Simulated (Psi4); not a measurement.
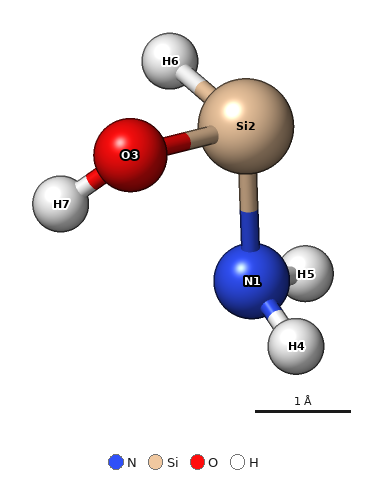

Fig. 1: The input geometry (ball-and-stick view, seen at a tilt; atoms are numbered from 1 in the order of the input). Bond lengths as drawn: H–N 1.02 Å, H–O 0.96 Å, H–Si 1.55 Å, N–Si 1.83 Å and O–Si 1.70 Å.

SiNH4O (charge −1): single-point calculation

System: SiNH4O, charge −1, SMILES N[SiH-]O.
Method: PBE/def2-TZVPD, RKS (Psi4 1.11).

The geometry comes from this level: GFN2-xTB.

Output:
```
Psi4 1.11 release

   => Loading Basis Set <=

    Name: DEF2-TZVPD
    Role: ORBITAL
    Keyword: BASIS

         ---------------------------------------------------------
                                   SCF
                              RKS Reference
                        1 Threads,   1525 MiB Core
         ---------------------------------------------------------

  ==> Geometry <==

    Molecular point group: c1
    Full point group: C1

    Geometry (in Angstrom), charge = -1, multiplicity = 1:

       Center              X                  Y                   Z               Mass
    ------------   -----------------  -----------------  -----------------  -----------------
         N           -1.337770459975    -0.164458055261    -0.642598243477    14.003074004430
         SI           0.010629540025     0.380211944739     0.476011756523    27.976926534650
         O            1.327969540025    -0.426358055261    -0.227528243477    15.994914619570
         H           -1.278990459975     0.321001944739    -1.533858243477     1.007825032230
         H           -2.234810459975     0.094941944739    -0.243238243477     1.007825032230
         H           -0.390180459975    -0.597878055261     1.615431756523     1.007825032230
         H            1.120519540025    -1.320988055261    -0.512758243477     1.007825032230

  Running in c1 symmetry.

  Rotational constants: A =      0.66295  B =      0.25124  C =      0.19626 [cm^-1]
  Rotational constants: A =  19874.65234  B =   7531.94085  C =   5883.87048 [MHz]
  Nuclear repulsion =  108.376372008166953

  Charge       = -1
  Multiplicity = 1
  Electrons    = 34
  Nalpha       = 17
  Nbeta        = 17

  ==> Algorithm <==

  SCF Algorithm Type is DF.
  DIIS enabled.
  MOM disabled.
  Fractional occupation disabled.
  Guess Type is SAD.
  Energy threshold   = 1.00e-06
  Density threshold  = 1.00e-06
  Integral threshold = 1.00e-12

  ==> Primary Basis <==

  Basis Set: DEF2-TZVPD
    Blend: DEF2-TZVPD
    Number of shells: 62
    Number of basis functions: 156
    Number of Cartesian functions: 174
    Spherical Harmonics?: true
    Max angular momentum: 3

  ==> DFT Potential <==

   => LibXC <=

    Version 7.1.2

   => Composite Functional: PBE <=

    PBE GGA Exchange-Correlation Functional

    Deriv               =              1
    GGA                 =           TRUE
    Meta                =          FALSE

    Exchange Hybrid     =          FALSE
    MP2 Hybrid          =          FALSE

   => Exchange Functionals <=

    1.0000     XC_GGA_X_PBE

   => Correlation Functionals <=

    1.0000     XC_GGA_C_PBE

   => LibXC Density Thresholds  <==

    XC_GGA_C_PBE:  1.00E-12
    XC_GGA_X_PBE:  1.00E-15

   => Molecular Quadrature <=

    Radial Scheme          =       TREUTLER
    Pruning Scheme         =           NONE
    Nuclear Scheme         =       TREUTLER

    Blocking Scheme        =         OCTREE
    BS radius alpha        =              1
    Pruning alpha          =              1
    Radial Points          =             15
    Spherical Points       =             26
    Total Points           =           2691
    Total Blocks           =             34
    Max Points             =            222
    Max Functions          =            154
    Weights Tolerance      =       1.00E-15

   => Loading Basis Set <=

    Name: (DEF2-TZVPD AUX)
    Role: JKFIT
    Keyword: DF_BASIS_SCF

  ==> Integral Setup <==

  DFHelper Memory: AOs need 0.070 GiB; user supplied 1.106 GiB.
  SCF_SUBTYPE=INCORE selected. In-core MEM_DF algorithm will be used.
  Using in-core AOs.

  ==> MemDFJK: Density-Fitted J/K Matrices <==

    J tasked:                   Yes
    K tasked:                    No
    wK tasked:                   No
    Memory [MiB]:              1132
    Algorithm:                 Core
    Schwarz Cutoff:           1E-12
    Mask sparsity (%):       0.5835
    Fitting Condition:        1E-10

   => Auxiliary Basis Set <=

  Basis Set: (DEF2-TZVPD AUX)
    Blend: DEF2-UNIVERSAL-JKFIT
    Number of shells: 112
    Number of basis functions: 354
    Number of Cartesian functions: 421
    Spherical Harmonics?: true
    Max angular momentum: 4

  Cached 100.0% of DFT collocation blocks in 0.012 [GiB].

  Minimum eigenvalue in the overlap matrix is 2.9136302535E-04.
  Reciprocal condition number of the overlap matrix is 3.0828536351E-05.
    Using symmetric orthogonalization.

  ==> Pre-Iterations <==

  SCF Guess: Superposition of Atomic Densities via on-the-fly atomic UHF (no occupation information).

   -------------------------
    Irrep   Nso     Nmo
   -------------------------
     A        156     156
   -------------------------
    Total     156     156
   -------------------------

  ==> Iterations <==

                           Total Energy        Delta E     RMS |[F,P]|

   @DF-RKS iter SAD:  -421.06769116887784   -4.21068e+02   0.00000e+00
   @DF-RKS iter   1:  -420.99535420784844    7.23370e-02   8.32347e-03 ADIIS/DIIS
   @DF-RKS iter   2:  -414.61193098686181    6.38342e+00   1.99415e-02 ADIIS/DIIS
   @DF-RKS iter   3:  -421.64468739810275   -7.03276e+00   2.18109e-03 ADIIS/DIIS
   @DF-RKS iter   4:  -421.60075854152791    4.39289e-02   3.13154e-03 ADIIS/DIIS
   @DF-RKS iter   5:  -421.69672209529176   -9.59636e-02   6.06863e-04 ADIIS/DIIS
   @DF-RKS iter   6:  -421.70168179654956   -4.95970e-03   1.71995e-04 ADIIS/DIIS
   @DF-RKS iter   7:  -421.70201235581442   -3.30559e-04   5.42789e-05 DIIS
   @DF-RKS iter   8:  -421.70204988392993   -3.75281e-05   1.15626e-05 DIIS
   @DF-RKS iter   9:  -421.70205165580762   -1.77188e-06   2.96550e-06 DIIS
   @DF-RKS iter  10:  -421.70205179004415   -1.34237e-07   4.85701e-07 DIIS
  Energy and wave function converged.

  ==> Post-Iterations <==

   Electrons on quadrature grid:
      Ntotal   =   34.0602546207 ; deviation = 6.025e-02

    Orbital Energies [Eh]
    ---------------------

    Doubly Occupied:

       1A    -65.168833     2A    -18.537340     3A    -13.774203
       4A     -4.817555     5A     -3.234579     6A     -3.232429
       7A     -3.229166     8A     -0.707359     9A     -0.571288
      10A     -0.283423    11A     -0.241612    12A     -0.209415
      13A     -0.118555    14A     -0.104420    15A     -0.064505
      16A     -0.049618    17A      0.056274

    Virtual:

      18A      0.126870    19A      0.141211    20A      0.159889
      21A      0.180503    22A      0.190084    23A      0.197525
      24A      0.207102    25A      0.223195    26A      0.226626
      27A      0.246033    28A      0.263690    29A      0.287230
      30A      0.291642    31A      0.295518    32A      0.307133
      33A      0.319168    34A      0.324189    35A      0.335844
      36A      0.340653    37A      0.359903    38A      0.368205
      39A      0.384786    40A      0.398556    41A      0.408960
      42A      0.415881    43A      0.421636    44A      0.437388
      45A      0.445295    46A      0.462429    47A      0.481659
      48A      0.497777    49A      0.512808    50A      0.523934
      51A      0.552548    52A      0.569673    53A      0.580650
      54A      0.598757    55A      0.607691    56A      0.639130
      57A      0.649467    58A      0.657860    59A      0.680026
      60A      0.699569    61A      0.723915    62A      0.742529
      63A      0.750292    64A      0.772517    65A      0.785571
      66A      0.797650    67A      0.822843    68A      0.835334
      69A      0.870689    70A      0.892501    71A      0.913794
      72A      0.965800    73A      0.990562    74A      1.012481
      75A      1.049300    76A      1.080095    77A      1.176943
      78A      1.219274    79A      1.233033    80A      1.266235
      81A      1.285474    82A      1.300411    83A      1.312589
      84A      1.333870    85A      1.371648    86A      1.432320
      87A      1.466030    88A      1.522260    89A      1.554044
      90A      1.582139    91A      1.595093    92A      1.676578
      93A      1.699245    94A      1.717127    95A      1.776237
      96A      1.811763    97A      1.821984    98A      1.882355
      99A      1.909687   100A      1.992202   101A      2.022452
     102A      2.087646   103A      2.126892   104A      2.184930
     105A      2.208218   106A      2.247831   107A      2.280212
     108A      2.323521   109A      2.373155   110A      2.509081
     111A      2.520998   112A      2.566286   113A      2.608800
     114A      2.621269   115A      2.686131   116A      2.877413
     117A      2.925984   118A      2.948349   119A      2.973857
     120A      3.008747   121A      3.048059   122A      3.176652
     123A      3.305096   124A      3.436426   125A      3.640387
     126A      3.963895   127A      4.146691   128A      4.160471
     129A      4.396944   130A      4.433411   131A      4.497426
     132A      4.893716   133A      4.916014   134A      4.979366
     135A      5.084567   136A      5.146794   137A      5.193355
     138A      5.286559   139A      5.306434   140A      5.400020
     141A      5.494293   142A      5.502332   143A      5.591943
     144A      5.785315   145A      6.308070   146A      6.394458
     147A      6.565636   148A      6.616571   149A      6.642368
     150A      6.682622   151A      6.741884   152A      7.021283
     153A      7.159342   154A     11.309704   155A     31.885733
     156A     43.596947

    Final Occupation by Irrep:
              A
    DOCC [    17 ]
    NA   [    17 ]
    NB   [    17 ]

  @DF-RKS Final Energy:  -421.70205179004415

   => Energetics <=

    Nuclear Repulsion Energy =            108.3763720081669533
    One-Electron Energy =                -804.6927573247397731
    Two-Electron Energy =                 312.4536283213892602
    DFT Exchange-Correlation Energy =     -37.8392947948606064
    Empirical Dispersion Energy =           0.0000000000000000
    VV10 Nonlocal Energy =                  0.0000000000000000
    Total Energy =                       -421.7020517900441519

Computation Completed

Properties will be evaluated at   0.000000,   0.000000,   0.000000 [a0]

Properties computed using the SCF density matrix

 Multipole Moments:

 ------------------------------------------------------------------------------------
     Multipole            Electronic (a.u.)      Nuclear  (a.u.)        Total (a.u.)
 ------------------------------------------------------------------------------------

 L = 1.  Multiply by 2.5417464519 to convert [e a0] to [Debye]
 Dipole X            :          2.1091594           -2.5989123           -0.4897529
 Dipole Y            :          0.5933932           -1.4022256           -0.8088324
 Dipole Z            :         -0.2597217           -0.6211001           -0.8808218
 Magnitude           :                                                    1.2922518

 ------------------------------------------------------------------------------------

	total time  =          2 seconds =       0.03 minutes

    Psi4 run time: 0:00:01.54
```

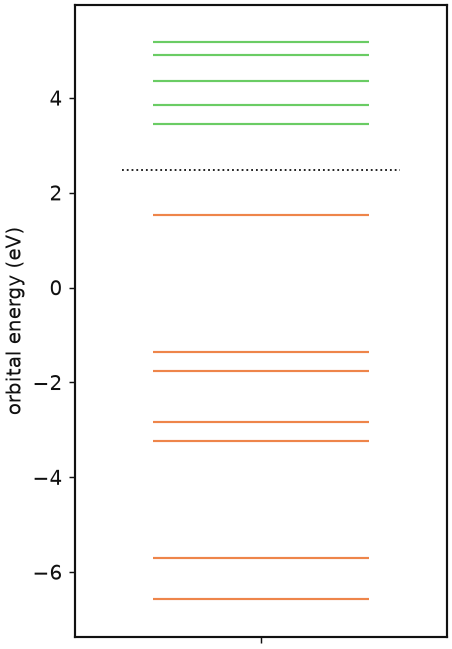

Fig. 2: Orbital energies near the frontier; the dotted line parts filled from empty levels, and levels within 0.02 eV of each other stand side by side. Highest filled 1.53 eV, lowest empty 3.45 eV, 1.92 eV apart.

This output came from the following input.

Input (h4nosi.inp):
```
memory 1600 mb

molecule {
  -1 1
  N     -0.940250     0.080330    -0.489950
  Si     0.408150     0.625000     0.628660
  O      1.725490    -0.181570    -0.074880
  H     -0.881470     0.565790    -1.381210
  H     -1.837290     0.339730    -0.090590
  H      0.007340    -0.353090     1.768080
  H      1.518040    -1.076200    -0.360110
  symmetry c1
}

set puream true
set scf_type df
set dft_radial_points 15
set dft_spherical_points 26

energy('pbe/def2-TZVPD')
```

Command:
```bash
psi4 -i h4nosi.inp -o h4nosi.out -n 1
```

Summary:

| quantity | value |
| --- | --- |
| outcome | converged |
| total energy | −421.702052 hartree |
| basis functions | 156 |
| HOMO | 1.53 eV |
| LUMO | 3.45 eV |
| hardware | 1 thread of Intel Xeon (Granite Rapids), 64 GiB of memory available, shared host |
| wall time | 2.3 s |
| peak memory | 0.27 GiB |

Notes:

These settings are looser than, or depart from, a standard set-up, so the numbers are not reference values for this system. The record of the run, not the program, notes: unbound anion.
